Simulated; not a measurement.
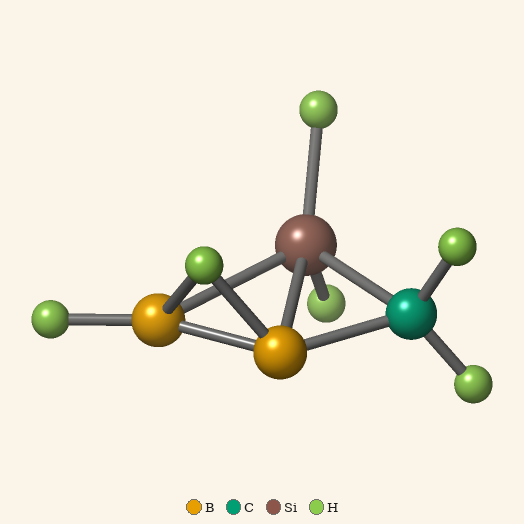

The geometry was computed by an optimisation with PBE0-D4/def2-TZVP. No frequency run is at hand to confirm it as a minimum. Properties computed with RKS B3LYP-D4/def2-TZVPP.

What does the calculation give?

The species is CH₆B₂Si.
- dispersion correction: −31.7 kJ/mol

Time and hardware: a run of the B3LYP-D4/def2-TZVPP calculation behind this took 6.5 s (wall time) on 2 threads of Intel Xeon Platinum 8259CL. Shared host; development build.
